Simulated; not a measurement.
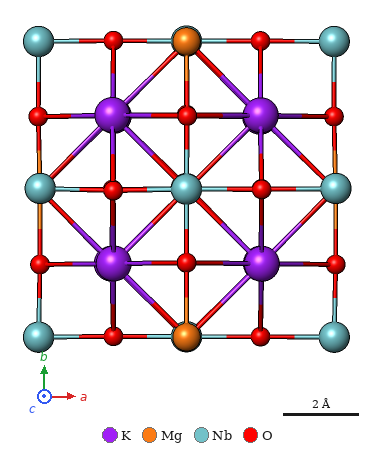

This is the input geometry for a relaxation of a defect cell of composition K8Mg2Nb6O24. Style: ball-and-stick. Shown: the atoms within 5.8 Å of the atom that moves most (axes of the cell of the calculation), along the c axis.

Level of theory: DFT, PBEsol, PAW, plane waves.

Input
```yaml
crystal:
  lattice:
    - [7.972960, 0.000000, 0.000000]
    - [0.000000, 7.972960, 0.000000]
    - [0.000000, 0.000000, 7.972960]
  atoms:
    - { symbol: K, position: [0.999612, 0.999086, 0.998326] }
    - { symbol: K, position: [0.002665, 0.998074, 0.503370] }
    - { symbol: K, position: [0.996859, 0.495459, 0.000940] }
    - { symbol: K, position: [0.999212, 0.500395, 0.499800] }
    - { symbol: K, position: [0.494968, 0.998556, 0.001558] }
    - { symbol: K, position: [0.501651, 0.999207, 0.499539] }
    - { symbol: K, position: [0.501877, 0.498385, 0.997852] }
    - { symbol: K, position: [0.497295, 0.501414, 0.501271] }
    - { symbol: Mg, position: [0.252479, 0.251128, 0.248605], spin: 0.286 }
    - { symbol: Mg, position: [0.748134, 0.750058, 0.750565], spin: 0.286 }
    - { symbol: Nb, position: [0.253225, 0.252953, 0.750048] }
    - { symbol: Nb, position: [0.247614, 0.749921, 0.249251] }
    - { symbol: Nb, position: [0.254641, 0.750100, 0.751340] }
    - { symbol: Nb, position: [0.746878, 0.252380, 0.247478] }
    - { symbol: Nb, position: [0.747862, 0.250538, 0.750061] }
    - { symbol: Nb, position: [0.747938, 0.751402, 0.247547] }
    - { symbol: O, position: [0.252103, 0.249129, 0.996229], spin: 0.286 }
    - { symbol: O, position: [0.249166, 0.250374, 0.499482], spin: 0.286 }
    - { symbol: O, position: [0.245649, 0.750103, 0.000477] }
    - { symbol: O, position: [0.248348, 0.748431, 0.501548] }
    - { symbol: O, position: [0.752791, 0.254044, 0.997570] }
    - { symbol: O, position: [0.749116, 0.249124, 0.502459] }
    - { symbol: O, position: [0.746898, 0.749052, 0.001249], spin: 0.286 }
    - { symbol: O, position: [0.753332, 0.750118, 0.499390], spin: 0.286 }
    - { symbol: O, position: [0.001582, 0.250976, 0.246967], spin: 0.286 }
    - { symbol: O, position: [0.002311, 0.249540, 0.750034] }
    - { symbol: O, position: [0.998262, 0.751651, 0.255862] }
    - { symbol: O, position: [0.997364, 0.744871, 0.754928], spin: 0.286 }
    - { symbol: O, position: [0.498013, 0.249253, 0.248386], spin: 0.286 }
    - { symbol: O, position: [0.500211, 0.245584, 0.750811] }
    - { symbol: O, position: [0.500815, 0.752873, 0.247803] }
    - { symbol: O, position: [0.499719, 0.751039, 0.750735], spin: 0.286 }
    - { symbol: O, position: [0.252454, 0.995701, 0.254373], spin: 0.286 }
    - { symbol: O, position: [0.253996, 0.998598, 0.751189] }
    - { symbol: O, position: [0.246628, 0.495820, 0.250608], spin: 0.286 }
    - { symbol: O, position: [0.250348, 0.500629, 0.752114] }
    - { symbol: O, position: [0.747348, 0.001151, 0.249967] }
    - { symbol: O, position: [0.748357, 0.001806, 0.748141], spin: 0.286 }
    - { symbol: O, position: [0.748386, 0.502089, 0.250634] }
    - { symbol: O, position: [0.750619, 0.497920, 0.754624], spin: 0.286 }
  symmetry: { detect: false }
kpoints:
  mp_grid: { grid: [1, 1, 1], shift: [0.25, 0.25, 0.25] }
hamiltonian:
  xc: pbesol
magnetization:
  spin_polarized: true
scf:
  occupations: { method: fermi_dirac, width: 0.01 }
relax:
  f_tol: 0.03
  max_steps: 80
  escape_saddle: false
  adjacent_minimum: "off"
output:
  forces: true
  eigenvalues: true
  populations: true
```

Launched with:
```bash
dft run in.yaml --threads 7 --pin off --max-ram 13300MiB --runs-dir r --events-out ev --progress --plain
```

Predict the outcome.

Answer. The largest moves, 0.12 Å, are those of Nb11 and Nb14. Nb14 goes along [2 −1 0]. By element the largest moves are Nb 0.12 Å, O 0.09 Å, K 0.05 Å, Mg 0.05 Å. The cell stays as it was. Among the contacts that change: Nb14–O25 2.031 → 1.843 Å, Nb16–O24 2.008 → 1.843 Å, Nb15–O40 1.973 → 1.844 Å, K8–Nb11 3.413 → 3.537 Å. Among the angles between lasting bonds that change: O23–Nb16–O27 92.1° → 85.6°, O21–Nb14–O25 88.5° → 94.4°, O21–Nb15–O38 91.3° → 85.7°. After 10 geometry steps the energy has fallen by 0.866 eV per cell of the calculation. Largest force component: 2.2 eV/Å at the start, 0.018 eV/Å at the end. Cost: 69 s on 7 threads of Arm Neoverse-V2, peak memory 1.5 GiB.

History of the run:

```tsv
step	E − E(0), meV/atom	largest force component, eV/Å
0	0.00	2.1607
1	-13.76	0.9852
2	-15.41	0.7333
3	-17.91	0.2368
4	-18.47	0.2534
5	-18.85	0.3587
6	-19.55	0.4953
7	-20.76	0.1859
8	-21.60	0.1556
9	-21.64	0.0598
10	-21.66	0.0182
```

The structure at the end:

```
K Mg Nb O
1.0
     7.97296    0.00000    0.00000
     0.00000    7.97296    0.00000
     0.00000    0.00000    7.97296
K Mg Nb O
8 2 6 24
Direct
  0.99950 0.99964 0.00026
  0.99951 0.99976 0.50134
  0.99969 0.50081 0.00037
  0.00058 0.49959 0.50011
  0.50056 0.99953 0.00012
  0.49960 0.00066 0.50028
  0.49955 0.49954 0.00124
  0.49951 0.49964 0.50020
  0.24778 0.24777 0.24839
  0.74777 0.74776 0.74843
  0.24609 0.24604 0.76155
  0.24598 0.76094 0.24671
  0.26085 0.74604 0.74672
  0.76086 0.24621 0.24673
  0.74612 0.26091 0.74675
  0.74602 0.74622 0.26150
  0.25130 0.25151 0.99259
  0.25240 0.25221 0.50520
  0.24776 0.74752 0.00016
  0.24741 0.74762 0.50013
  0.74750 0.24779 0.00020
  0.74785 0.24779 0.50021
  0.75219 0.75228 0.00510
  0.75144 0.75163 0.49259
  0.99195 0.25150 0.25196
  0.99952 0.24764 0.74815
  0.99949 0.74772 0.24836
  0.00452 0.75222 0.75285
  0.50456 0.25239 0.25305
  0.49956 0.24751 0.74852
  0.49950 0.74788 0.24816
  0.49191 0.75142 0.75202
  0.25142 0.99201 0.25215
  0.24777 0.99947 0.74821
  0.25226 0.50452 0.25280
  0.24752 0.49946 0.74833
  0.74752 0.99966 0.24834
  0.75219 0.00449 0.75285
  0.74774 0.49967 0.24831
  0.75149 0.49200 0.75222
```

After the run, drawn alike:

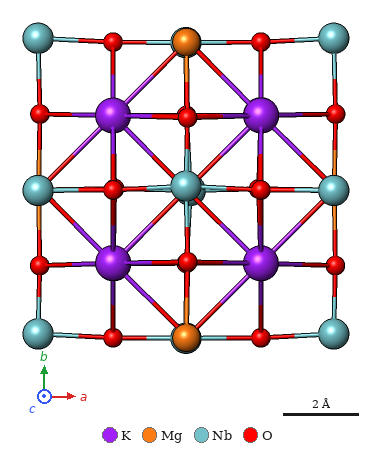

Limits of the set-up: the periodic images lie only 8.0 Å apart, so the values are limited by the cell's size.
